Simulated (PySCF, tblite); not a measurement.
**C₆H₁₂AlFS: geometry, infrared bands and NMR shifts**

Aim: predict the infrared bands and NMR shifts of C₆H₁₂AlFS (`C=C(C)/C=C\[S@+](C)[AlH2-][F]`).

The runs use tblite 0.8.0 and PySCF 2.14.0, with density-fitted response routines of our own; the level of theory stands in each step. All values are computed, except where a source is named. Atoms count from 0, in the outputs and in this text.

### 1 Starting geometry

21 atoms, charge 0, multiplicity 1; geometry from: force field or distance geometry start.

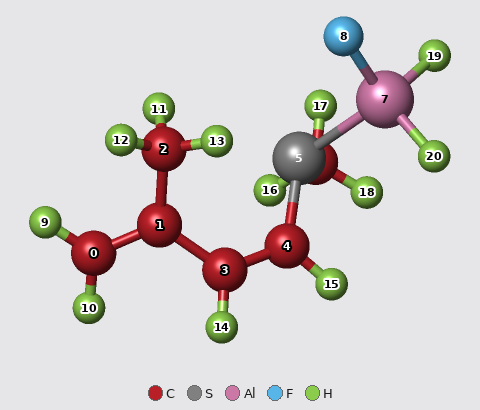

The starting geometry (carbon red, sulfur grey, aluminium pink, fluorine blue, hydrogen green), atoms numbered; sticks join atoms by distance.

### 2 Geometry optimisation with GFN2-xTB

What the job is given:

```
{"job": {"kind": "relax", "xc": "GFN2-xTB", "basis": "xTB"}, "charge": 0, "multiplicity": 1}
C      3.058000     1.024600    -0.238100
C      1.887800     0.573300     0.236600
C      1.806600    -0.867700     0.698300
C      0.750900     1.511600     0.377000
C     -0.523800     1.213200     0.102400
S     -1.051100    -0.301900    -0.624800
C     -1.739800    -0.022200    -2.237700
Al    -2.429300    -1.381100     0.745500
F     -1.537400    -2.711300     1.577000
H      3.904900     0.374900    -0.331600
H      3.150100     2.057900    -0.551300
H      1.634600    -1.526800    -0.182100
H      2.726000    -1.172700     1.221500
H      0.965000    -0.995800     1.410300
H      0.968700     2.524400     0.708100
H     -1.276300     1.982500     0.250500
H     -0.989400     0.481300    -2.874800
H     -2.023200    -1.003600    -2.686700
H     -2.642100     0.618900    -2.138800
H     -3.631200    -2.003000    -0.104100
H     -3.017800    -0.359300     1.829000
```

The run is started by

```
> OMP_NUM_THREADS=1 python probes_run.py task.json out
```

The driver reads the jobs from task.json and runs them one after another.

Output:

```text
step      E/eV     max force
  0    -762.78619    4.200
  1    -763.20184    2.861
  2    -763.50113    1.622
  3    -763.57116    0.920
  4    -763.62152    0.390
  5    -763.63982    0.389
  6    -763.65699    0.348
  7    -763.67032    0.277
  8    -763.68078    0.262
  9    -763.68934    0.218
 10    -763.69660    0.221
 11    -763.70538    0.279
 12    -763.71627    0.296
 13    -763.72599    0.251
 14    -763.73450    0.196
 15    -763.74197    0.177
 16    -763.74894    0.215
 17    -763.75655    0.191
 18    -763.76451    0.201
 19    -763.77144    0.192
 20    -763.77730    0.178
 21    -763.78323    0.189
 22    -763.78979    0.190
 23    -763.79651    0.192
 24    -763.80247    0.162
 25    -763.80768    0.171
 26    -763.81275    0.207
 27    -763.81863    0.223
 28    -763.82602    0.248
 29    -763.83427    0.284
 30    -763.84196    0.221
 31    -763.84841    0.157
 32    -763.85436    0.233
 33    -763.86095    0.307
 34    -763.86786    0.283
 35    -763.87355    0.163
 36    -763.87731    0.125
 37    -763.88033    0.226
 38    -763.88305    0.176
 39    -763.88711    0.104
 40    -763.88919    0.111
 41    -763.89299    0.182
 42    -763.89658    0.214
 43    -763.90079    0.180
 44    -763.90433    0.122
 45    -763.90765    0.117
 46    -763.91098    0.149
 47    -763.91471    0.153
 48    -763.91855    0.146
 49    -763.92225    0.132
 50    -763.92583    0.122
 51    -763.92913    0.132
 52    -763.93160    0.101
 53    -763.93342    0.087
 54    -763.93522    0.100
 55    -763.93761    0.140
 56    -763.94060    0.180
 57    -763.94394    0.156
 58    -763.94711    0.116
 59    -763.95011    0.108
 60    -763.95259    0.123
 61    -763.95667    0.135
 62    -763.96055    0.130
 63    -763.96493    0.136
 64    -763.96989    0.160
 65    -763.97594    0.176
 66    -763.98163    0.156
 67    -763.98548    0.164
 68    -763.98874    0.158
 69    -763.99248    0.148
 70    -764.00051    0.157
 71    -764.00632    0.219
 72    -764.01419    0.224
 73    -764.01966    0.183
 74    -764.02499    0.204
 75    -764.03009    0.179
 76    -764.03406    0.155
 77    -764.03718    0.114
 78    -764.03877    0.075
 79    -764.04005    0.078
 80    -764.04111    0.087
 81    -764.04184    0.079
 82    -764.04252    0.062
 83    -764.04329    0.065
 84    -764.04403    0.059
 85    -764.04457    0.051
 86    -764.04499    0.046
 87    -764.04545    0.054
 88    -764.04605    0.052
 89    -764.04670    0.057
 90    -764.04727    0.054
 91    -764.04779    0.054
 92    -764.04841    0.051
 93    -764.04921    0.051
 94    -764.05019    0.084
 95    -764.05120    0.078
 96    -764.05230    0.103
 97    -764.05337    0.090
 98    -764.05444    0.069
 99    -764.05545    0.071
100    -764.05666    0.084
101    -764.05808    0.112
102    -764.05970    0.119
103    -764.06130    0.114
104    -764.06306    0.099
105    -764.06532    0.125
106    -764.06794    0.168
107    -764.06961    0.148
108    -764.07197    0.068
109    -764.07318    0.080
110    -764.07423    0.093
111    -764.07583    0.106
112    -764.07749    0.081
113    -764.07862    0.072
114    -764.07920    0.061
115    -764.07970    0.052
116    -764.08028    0.075
117    -764.08088    0.051
118    -764.08145    0.051
119    -764.08212    0.065
120    -764.08298    0.074
121    -764.08400    0.057
122    -764.08487    0.057
123    -764.08541    0.043
124    -764.08579    0.051
125    -764.08623    0.056
126    -764.08660    0.045
127    -764.08689    0.039
128    -764.08712    0.047
129    -764.08739    0.044
130    -764.08773    0.049
131    -764.08818    0.064
132    -764.08874    0.076
133    -764.08938    0.087
134    -764.09004    0.075
135    -764.09072    0.057
136    -764.09140    0.066
137    -764.09201    0.058
138    -764.09248    0.065
139    -764.09282    0.042
140    -764.09305    0.028
141    -764.09322    0.034
142    -764.09337    0.030
143    -764.09350    0.024
144    -764.09362    0.024
145    -764.09375    0.024
146    -764.09391    0.027
147    -764.09408    0.029
148    -764.09426    0.033
149    -764.09445    0.035
150    -764.09467    0.031
151    -764.09487    0.027
152    -764.09503    0.022
153    -764.09515    0.021
154    -764.09525    0.021
155    -764.09535    0.018
156    -764.09543    0.016
157    -764.09549    0.014
158    -764.09554    0.016
159    -764.09559    0.021
160    -764.09565    0.023
161    -764.09571    0.026
162    -764.09577    0.018
163    -764.09581    0.012
164    -764.09585    0.011
165    -764.09587    0.014
166    -764.09589    0.012
167    -764.09591    0.010
168    -764.09593    0.008
```

Along the way: (not every step is listed)

```csv
step,energy from step 0 (eV),largest force (eV/Å)
0,0.0000,4.1999
1,-0.4156,2.8610
2,-0.7149,1.6222
3,-0.7850,0.9199
4,-0.8353,0.3898
5,-0.8536,0.3894
6,-0.8708,0.3479
7,-0.8841,0.2769
8,-0.8946,0.2615
23,-1.0103,0.1924
38,-1.0969,0.1764
53,-1.1472,0.0870
68,-1.2025,0.1584
83,-1.2571,0.0645
98,-1.2682,0.0689
113,-1.2924,0.0725
128,-1.3009,0.0467
143,-1.3073,0.0237
158,-1.3093,0.0157
163,-1.3096,0.0119
164,-1.3097,0.0114
165,-1.3097,0.0141
166,-1.3097,0.0117
167,-1.3097,0.0099
168,-1.3097,0.0081
```

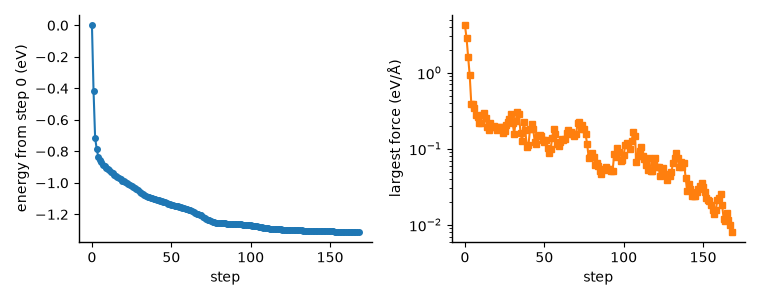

Energy and largest force along the relaxation.

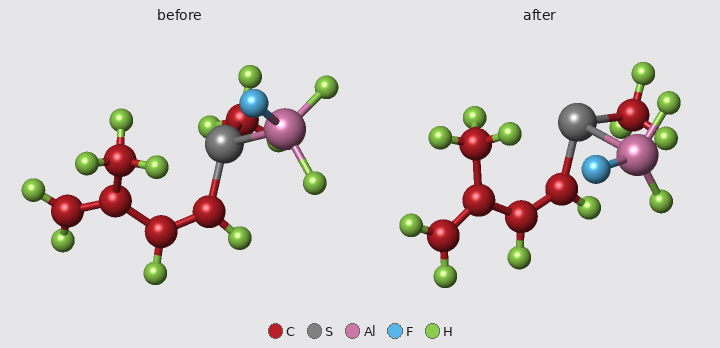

The geometry before (left) and after (right).

Distances of close pairs at the start and the end, largest changes first:

```csv
bond,before (Å),after (Å),change (Å)
S5–Al7,2.223,2.488,+0.265
Al7–F8,1.805,1.652,-0.153
Al7–H19,1.598,1.545,-0.053
Al7–H20,1.601,1.552,-0.049
S5–C6,1.776,1.810,+0.034
C6–H17,1.116,1.086,-0.030
C1–C3,1.481,1.451,-0.030
C2–H11,1.113,1.089,-0.024
```

The next job starts from the end point, and lists it.

### 3 Harmonic vibrations with GFN2-xTB

What the job is given:

```
{"job": {"kind": "ir", "xc": "GFN2-xTB", "basis": "xTB"}, "charge": 0, "multiplicity": 1}
C      2.956010     1.000552     1.023121
C      1.938228     0.434069     0.370190
C      1.943411    -1.022961     0.030791
C      0.807115     1.255037    -0.020573
C     -0.325666     0.920780    -0.645286
S     -0.838549    -0.685605    -1.181265
C     -2.376467    -0.252129    -2.032504
Al    -2.069423    -0.832645     0.975391
F     -0.858520    -1.150975     2.052690
H      3.815374     0.431411     1.331869
H      2.959144     2.046507     1.278833
H      1.809875    -1.168871    -1.039833
H      2.882244    -1.478477     0.333841
H      1.130352    -1.532602     0.547374
H      0.913368     2.305402     0.225378
H     -1.052222     1.681003    -0.889822
H     -2.171500     0.507436    -2.781048
H     -2.732049    -1.157682    -2.514559
H     -3.115435     0.095570    -1.309172
H     -2.970766    -1.984148     0.476456
H     -2.653445     0.605269     0.954225
```

Output:

```text
mode    cm-1     km/mol
  1      27.3      0.40
  2      55.0      0.16
  3      82.6      0.15
  4     107.1      0.46
  5     133.1      4.18
  6     139.7      1.38
  7     160.5      1.05
  8     162.5      0.19
  9     230.9      0.52
 10     239.9      1.02
 11     276.1     29.46
 12     290.0      4.00
 13     310.0      1.81
 14     427.5      0.15
 15     448.4     81.19
 16     503.6      4.62
 17     521.3     16.36
 18     636.1     15.93
 19     651.2      1.23
 20     691.7    419.66
 21     714.1     22.07
 22     732.7     93.75
 23     734.5     82.44
 24     767.0     39.88
 25     829.1    306.19
 26     870.0      5.22
 27     883.8     19.85
 28     889.0      8.04
 29     944.1      2.65
 30     956.8     13.11
 31     965.7      1.50
 32    1027.9     14.02
 33    1036.8      5.30
 34    1205.7      2.59
 35    1289.2     13.46
 36    1316.0      0.96
 37    1327.9     25.56
 38    1393.9      8.38
 39    1417.2      0.74
 40    1424.9      8.41
 41    1440.4      6.59
 42    1471.8     13.87
 43    1474.3     13.25
 44    1617.0     15.70
 45    1661.1      6.21
 46    1734.9    322.84
 47    1787.5    202.45
 48    2964.4      1.18
 49    3009.1     14.23
 50    3022.0     21.25
 51    3037.8     11.38
 52    3039.5      2.64
 53    3049.4     20.33
 54    3055.7      0.43
 55    3066.4      9.78
 56    3108.5     14.00
 57    3137.4     32.03
```

The strongest bands and the atoms that carry them (share of the mass-weighted mode):

```csv
cm⁻¹,km/mol,atoms
448,81.2,"H19 45 %, H20 38 %, Al7 10 %"
692,419.7,"H20 43 %, H19 24 %, C4 14 %"
733,93.8,"C6 32 %, S5 22 %, C4 13 %"
734,82.4,"F8 20 %, S5 15 %, C6 15 %, H20 12 %"
767,39.9,"H15 44 %, H10 14 %, H9 12 %, C3 10 %"
829,306.2,"H20 29 %, H19 26 %, Al7 26 %, F8 16 %"
1735,322.8,H20 89 %
1788,202.4,H19 90 %
```

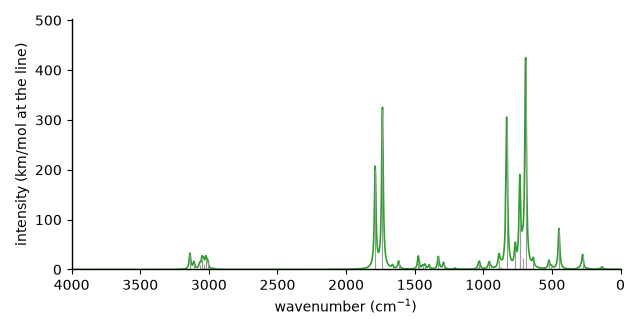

The infrared spectrum from these modes, unscaled. Lines are broadened to a width of 14 cm⁻¹ (Lorentzian).

### 4 Nuclear shieldings: PBE0/pcSseg-1

Same as in step 3 but for these lines:

```diff
@@ -1,2 +1,2 @@
-{"job": {"kind": "ir", "xc": "GFN2-xTB", "basis": "xTB"}, "charge": 0, "multiplicity": 1}
+{"job": {"kind": "nmr", "xc": "PBE0", "basis": "pcSseg-1"}, "charge": 0, "multiplicity": 1}
 C      2.956010     1.000552     1.023121
```

Level: GIAO PBE0/pcSseg-1 NMR shielding, non-relativistic, gas phase.

Output:

```text
coarse grid: 18296 points
cycle   1  E = -975.4840004295  dE =  8.497e-01  |g| = 7.100e-01  |ddm| = 4.213e+00
cycle   2  E = -975.3587858471  dE =  1.252e-01  |g| = 1.129e+00  |ddm| = 1.516e+00
cycle   3  E = -975.5828927121  dE = -2.241e-01  |g| = 1.051e-01  |ddm| = 9.909e-01
cycle   4  E = -975.5849292028  dE = -2.036e-03  |g| = 5.008e-02  |ddm| = 1.267e-01
cycle   5  E = -975.5854686334  dE = -5.394e-04  |g| = 1.987e-02  |ddm| = 5.710e-02
cycle   6  E = -975.5855605519  dE = -9.192e-05  |g| = 4.438e-03  |ddm| = 2.068e-02
cycle   7  E = -975.5855660445  dE = -5.493e-06  |g| = 9.509e-04  |ddm| = 6.336e-03
final grid: 166952 points
cycle   8  E = -975.6480051640  dE = -5.802e-05  |g| = 9.556e-03  |ddm| = 5.069e-02
cycle   9  E = -975.6479970937  dE =  8.070e-06  |g| = 1.105e-02  |ddm| = 1.955e-02
cycle  10  E = -975.6480281802  dE = -3.109e-05  |g| = 8.705e-04  |ddm| = 1.163e-02
cycle  11  E = -975.6480283539  dE = -1.737e-07  |g| = 3.467e-04  |ddm| = 1.341e-03
cycle  12  E = -975.6480283798  dE = -2.592e-08  |g| = 1.321e-04  |ddm| = 4.069e-04
cycle  13  E = -975.6480283842  dE = -4.419e-09  |g| = 3.293e-05  |ddm| = 1.665e-04
cycle  14  E = -975.6480283845  dE = -2.606e-10  |g| = 9.045e-06  |ddm| = 3.888e-05
converged SCF energy = -975.6480283845

GIAO shielding tensors (ppm)
atom      isotropic    diamagn.    paramagn.     s11        s22        s33       span
  0 C       57.136     250.371    -193.235    -43.773     74.737    140.444    184.217
  1 C       36.470     259.894    -223.424    -78.799     29.826    158.384    237.183
  2 C      162.540     250.066     -87.526    152.682    158.683    176.255     23.573
  3 C       44.102     253.768    -209.666    -57.812     48.803    141.315    199.127
  4 C       60.457     267.033    -206.576    -19.728     79.858    121.240    140.969
  5 S      552.337    1061.029    -508.692    438.976    509.453    708.582    269.606
  6 C      164.797     252.540     -87.743    141.161    163.078    190.153     48.991
  7 Al     437.390     794.422    -357.032    380.815    443.965    487.391    106.576
  8 F      378.041     470.012     -91.970    309.937    397.501    426.686    116.749
  9 H       26.209      29.657      -3.448     23.004     25.066     30.556      7.552
 10 H       26.353      30.777      -4.424     22.918     25.218     30.923      8.004
 11 H       29.431      31.399      -1.968     24.468     30.852     32.973      8.506
 12 H       29.690      29.880      -0.190     25.433     28.199     35.438     10.005
 13 H       28.953      31.711      -2.757     24.250     28.809     33.801      9.551
 14 H       25.079      33.975      -8.896     22.456     23.577     29.203      6.747
 15 H       26.680      35.436      -8.756     22.696     26.227     31.118      8.422
 16 H       29.578      29.912      -0.333     24.489     27.089     37.156     12.668
 17 H       29.618      29.339       0.279     24.475     26.028     38.353     13.878
 18 H       29.014      30.510      -1.496     23.599     28.395     35.049     11.450
 19 H       27.592      30.088      -2.496     23.829     25.845     33.102      9.273
 20 H       27.943      31.168      -3.225     24.953     27.042     31.834      6.881
```

Run time: 95 s. Hardware: 1 thread of Arm Neoverse N1, shared host; peak memory 1.1 GiB.

Shifts follow as δ = σ(reference) − σ, with reference shieldings (ppm) from runs at the same level and on the same kind of geometry: 1H TMS 31.72, 13C TMS 186.9, 19F CFCl3 170.9, 33S CS2 504, 27Al AlH4- 490.0. The references are single molecules in the gas phase, so shifts against H2O, NH3, PH3, H3PO4 or CFCl3 are not on the usual liquid scales and can be off by tens of ppm. Shifts against hydride references such as AlH4− lie on their own scale. Atoms listed in one row are averaged.

```csv
atoms,environment,σ (ppm),δ (ppm)
C1,fully substituted alkene carbon,36.5,150.5
C3,alkene CH,44.1,142.8
C0,terminal =CH2 carbon,57.1,129.8
C4,alkene CH,60.5,126.5
C2,allylic methyl carbon,162.5,24.4
C6,methyl carbon bonded to S,164.8,22.1
H14,hydrogen on an alkene CH,25.08,6.64
H9,hydrogen on a terminal =CH2 carbon,26.21,5.51
H10,hydrogen on a terminal =CH2 carbon,26.35,5.36
H15,hydrogen on an alkene CH,26.68,5.04
H19,"hydrogen on an aluminium bonded to F, S",27.59,4.13
H20,"hydrogen on an aluminium bonded to F, S",27.94,3.77
"H11, H12, H13",hydrogen on an allylic methyl carbon,29.36,2.36
"H16, H17, H18",hydrogen on a methyl carbon bonded to S,29.40,2.31
S5,"sulfur bonded to 2 C, Al",552,-49
Al7,"aluminium bonded to F, S, 2 H",437.4,52.6
F8,fluorine bonded to Al,378.0,-207.1
```

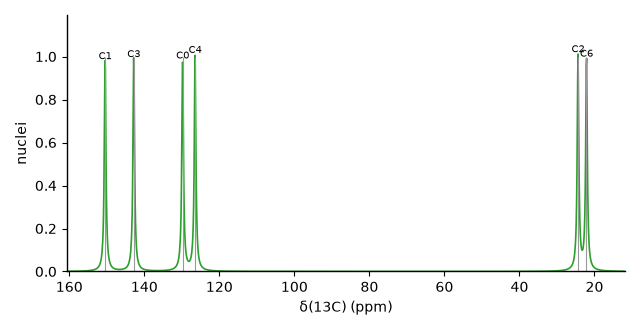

13C lines at the computed shifts, without couplings. Lines are broadened to a width of 0.51 ppm (Lorentzian).

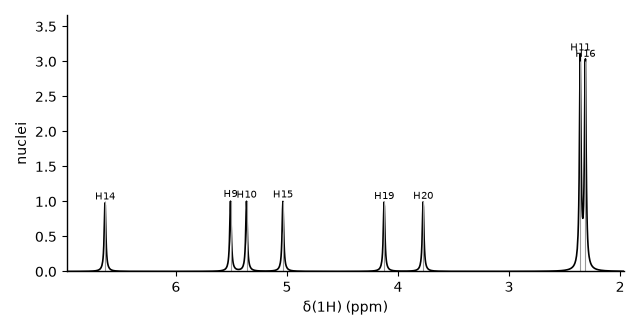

1H lines at the computed shifts, without couplings. Lines are broadened to a width of 0.02 ppm (Lorentzian).

Charges from the same density, by scheme (e):

```csv
atoms,Mulliken,IAO,Hirshfeld,ESP fit
C0,-0.05,-0.31,-0.09,-0.66
C1,-0.43,0.02,0.01,0.55
C2,-0.16,-0.43,-0.12,-0.48
C3,0.01,-0.14,-0.04,-0.52
C4,-0.28,-0.29,-0.06,-0.04
S5,-0.05,0.30,0.19,0.01
C6,-0.35,-0.50,-0.10,-0.36
Al7,0.96,0.81,0.38,0.93
F8,-0.52,-0.59,-0.31,-0.45
```

Hirshfeld charges:

C0 -0.09; C1 0.01; C2 -0.12; C3 -0.04; C4 -0.06; S5 0.19; C6 -0.10; Al7 0.38; F8 -0.31; H9 0.05; H10 0.05; H11 0.03; H12 0.05; H13 0.04; H14 0.06; H15 0.06; H16 0.06; H17 0.07; H18 0.05; H19 -0.19; H20 -0.18

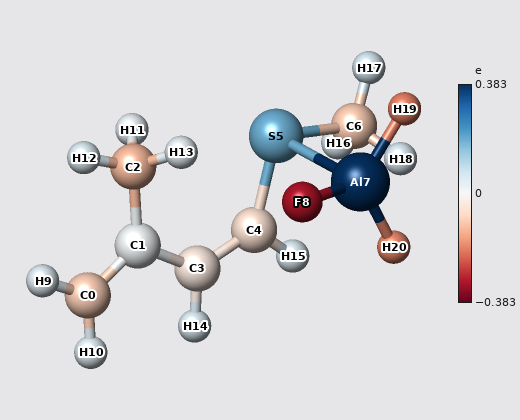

Hirshfeld charges, as colours on the atoms.

Mayer bond orders: C0–C1 1.90, C1–C2 1.06, C1–C3 1.10, C3–C4 1.85, C4–S5 0.94, S5–C6 0.97, S5–Al7 0.28, Al7–F8 0.81.

### 5 Outcome

| quantity | value |
| --- | --- |
| strongest single infrared mode (GFN2-xTB) | 692 cm⁻¹, 420 km/mol |
| zero-point energy (GFN2-xTB) | 97.9 kcal/mol |
| 13C shifts against TMS (PBE0/pcSseg-1) | 150.5, 142.8, 129.8, 126.5, 24.4, 22.1 ppm |
| 1H shifts against TMS (PBE0/pcSseg-1, means over atoms taken as alike) | 6.64, 5.51, 5.36, 5.04, 4.13, 3.77, 2.36, 2.31 ppm |
| 33S shifts against CS2 (PBE0/pcSseg-1) | -49 ppm |
| 27Al shifts against AlH4- (PBE0/pcSseg-1) | 52.6 ppm |
| 19F shifts against CFCl3 (PBE0/pcSseg-1) | -207.1 ppm |

In words: Relaxing lowered the energy by 1.310 eV in 168 steps; the close pair that moved most is S5–Al7, from 2.223 to 2.488 Å. All 57 modes are real, so the xTB geometry is a minimum. The strongest single mode, at 692 cm⁻¹, is carried by H20, H19, C4. Unscaled tight-binding wavenumbers are off by several per cent, some by more. Its intensities can rank the bands wrongly. At PBE0/pcSseg-1: The largest span, 270 ppm, is at S5, where the paramagnetic term is -509 ppm.
